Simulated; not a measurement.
# The pair CH₂O···FH₃Si: a pair, distance and angle, part 2 of 2

How does the energy of the pair CH₂O···FH₃Si change over two coordinates at once? A grid of runs gives the map.

RHF/def2-SVPD. Earlier steps stand in the parts before.

## (9) Energy over the grid

225 points were computed. Energies in kJ/mol, from the two partners far apart, frozen as in the relaxed pair, each in its own basis (no counterpoise correction):

```csv
"turn of C1, O2, H3, H4 about Si5 (°) ↓, distance Si5···O2 (Å) →",2.734,2.768,2.825,2.896,2.976,3.065,3.161,3.264,3.373,3.488,3.608,3.732,3.862,3.996,4.134
60.0,36,32,26,19,14,9,5,2,0,−2,−3,−3,−4,−4,−3
51.4,38,33,27,20,14,9,5,2,0,−2,−3,−3,−3,−3,−3
42.9,35,30,24,18,13,8,4,2,−1,−2,−3,−3,−3,−3,−3
34.3,27,24,18,13,9,5,2,−1,−2,−3,−4,−4,−4,−4,−4
25.7,17,14,10,6,3,0,−2,−4,−5,−5,−5,−5,−5,−5,−4
17.1,7,5,2,−1,−4,−5,−7,−7,−8,−8,−7,−7,−6,−6,−5
8.6,0,−2,−5,−7,−9,−10,−10,−10,−10,−10,−9,−8,−7,−7,−6
0.0,2,0,−4,−7,−9,−11,−12,−12,−12,−11,−10,−9,−8,−7,−7
−8.6,24,19,12,5,−1,−5,−8,−10,−10,−10,−10,−9,−8,−8,−7
−17.1,83,71,54,38,24,13,5,0,−4,−6,−7,−7,−7,−7,−6
−25.7,207,183,147,111,80,55,35,21,11,4,0,−2,−3,−4,−4
−34.3,451,400,327,253,189,136,94,63,40,25,14,8,3,1,−1
−42.9,893,795,653,510,384,279,197,135,90,58,37,23,14,8,4
−51.4,1464,1376,1151,899,678,492,348,239,160,105,68,43,27,17,10
−60.0,1575,1515,1438,1300,993,722,509,348,233,153,98,63,40,25,16
```

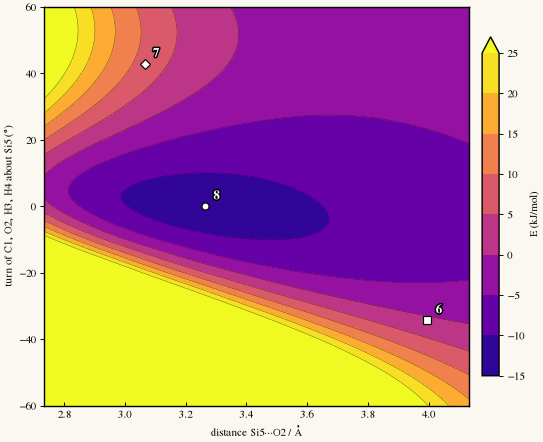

The map; numbers mark the steps of this session that print a point's run. Drawn: filled contours, one colour for all values above the top of the scale.

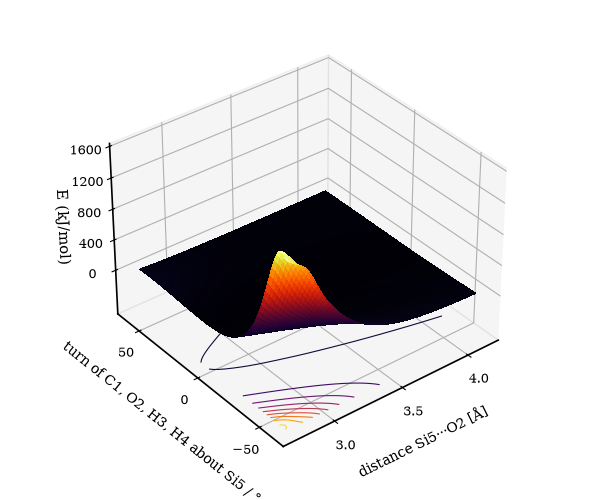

The same map in relief. In the figure: a relief with its contours projected below.

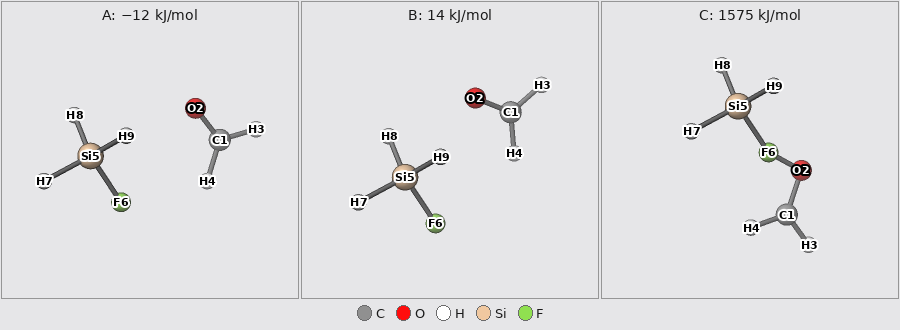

Structures on the grid, at one scale: A at (3.264 Å, 0.0°); B at (2.768 Å, 25.7°); C at (2.734 Å, −60.0°).

The largest force on an atom (eV/Å) at each point:

| turn of C1, O2, H3, H4 about Si5 (°) ↓, distance Si5···O2 (Å) → | 2.734 | 2.768 | 2.825 | 2.896 | 2.976 | 3.065 | 3.161 | 3.264 | 3.373 | 3.488 | 3.608 | 3.732 | 3.862 | 3.996 | 4.134 |
| --- | --- | --- | --- | --- | --- | --- | --- | --- | --- | --- | --- | --- | --- | --- | --- |
| 60.0 | 1.3 | 1.2 | 1.0 | 0.8 | 0.7 | 0.5 | 0.4 | 0.3 | 0.3 | 0.3 | 0.3 | 0.3 | 0.3 | 0.3 | 0.3 |
| 51.4 | 1.3 | 1.2 | 1.0 | 0.8 | 0.7 | 0.5 | 0.4 | 0.3 | 0.3 | 0.3 | 0.3 | 0.3 | 0.3 | 0.3 | 0.3 |
| 42.9 | 1.2 | 1.1 | 0.9 | 0.8 | 0.6 | 0.5 | 0.4 | 0.3 | 0.3 | 0.3 | 0.3 | 0.3 | 0.3 | 0.3 | 0.3 |
| 34.3 | 1.0 | 0.9 | 0.8 | 0.6 | 0.5 | 0.4 | 0.3 | 0.3 | 0.3 | 0.3 | 0.3 | 0.3 | 0.3 | 0.3 | 0.3 |
| 25.7 | 0.7 | 0.7 | 0.6 | 0.4 | 0.4 | 0.3 | 0.3 | 0.2 | 0.2 | 0.2 | 0.2 | 0.2 | 0.2 | 0.3 | 0.3 |
| 17.1 | 0.5 | 0.4 | 0.4 | 0.3 | 0.3 | 0.2 | 0.2 | 0.2 | 0.2 | 0.2 | 0.2 | 0.2 | 0.2 | 0.2 | 0.2 |
| 8.6 | 0.4 | 0.3 | 0.3 | 0.2 | 0.2 | 0.2 | 0.1 | 0.1 | 0.1 | 0.1 | 0.1 | 0.2 | 0.2 | 0.2 | 0.2 |
| 0.0 | 0.6 | 0.5 | 0.4 | 0.3 | 0.2 | 0.1 | 0.1 | 0.0 | 0.1 | 0.1 | 0.1 | 0.2 | 0.2 | 0.2 | 0.2 |
| −8.6 | 1.8 | 1.5 | 1.3 | 1.0 | 0.7 | 0.5 | 0.3 | 0.2 | 0.1 | 0.1 | 0.2 | 0.2 | 0.2 | 0.2 | 0.2 |
| −17.1 | 4.0 | 3.6 | 2.9 | 2.3 | 1.7 | 1.3 | 0.9 | 0.6 | 0.4 | 0.3 | 0.2 | 0.2 | 0.3 | 0.3 | 0.3 |
| −25.7 | 8.5 | 7.6 | 6.3 | 5.0 | 3.8 | 2.8 | 2.0 | 1.4 | 1.0 | 0.7 | 0.5 | 0.3 | 0.3 | 0.3 | 0.3 |
| −34.3 | 17.2 | 15.4 | 12.8 | 10.2 | 7.8 | 5.8 | 4.2 | 3.0 | 2.1 | 1.4 | 1.0 | 0.7 | 0.5 | 0.4 | 0.4 |
| −42.9 | 33.1 | 29.7 | 24.7 | 19.6 | 15.0 | 11.1 | 8.0 | 5.6 | 3.9 | 2.6 | 1.8 | 1.2 | 0.8 | 0.6 | 0.5 |
| −51.4 | 19.7 | 32.5 | 41.0 | 33.1 | 25.5 | 18.9 | 13.6 | 9.5 | 6.5 | 4.4 | 2.9 | 2.0 | 1.3 | 0.9 | 0.7 |
| −60.0 | 22.9 | 22.6 | 22.1 | 32.2 | 35.0 | 26.5 | 19.2 | 13.4 | 9.1 | 6.1 | 4.1 | 2.7 | 1.8 | 1.2 | 0.9 |

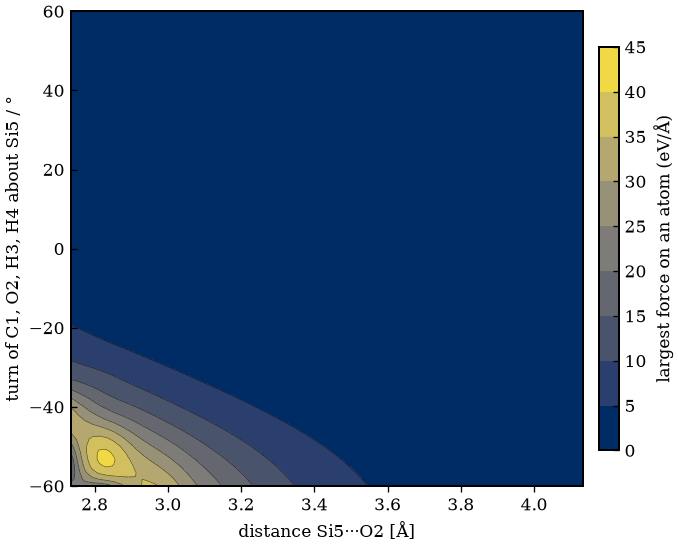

The largest force on an atom over the grid. In the figure: filled contours. Between grid points the surface is interpolated.

## (10) Outcome

This closing draws on all 2 parts.

| quantity | value |
| --- | --- |
| lowest point | (3.264 Å, 0.0°), −12 kJ/mol |
| highest computed point | (2.734 Å, −60.0°), 1587 kJ/mol above the lowest |
| largest force on an atom (eV/Å) | 0.0 at (3.264 Å, 0.0°) to 41.0 at (2.825 Å, −51.4°); 0.0 at the lowest point |
| time for the whole task | 15 min on 1 thread, shared host |

**Reading.** The lowest computed point is at (3.264 Å, 0.0°), −12 kJ/mol from the two partners far apart, frozen as in the relaxed pair, each in its own basis (no counterpoise correction). The grid is coarse, so the lowest point of the scanned range may lie between grid points; coordinates that were held can hide deeper minima. No other kind of well shows on this grid. The highest computed point, (2.734 Å, −60.0°), lies 1587 kJ/mol above the lowest. Round the minimum the valley is somewhat tilted: raising distance Si5···O2 shifts the best value of the second coordinate downwards (coupling k₁₂/√(k₁₁k₂₂) about 0.4). Between some neighbouring points the energy changes steeply, from close contacts of the rigid frames or a change of state; the map doesn't tell which. No counterpoise correction was made, so wells between separate parts tend to come out somewhat too deep.

Hardware for the timed run behind this: one thread of Arm Neoverse V2. The machine was shared, and the program was a development build.
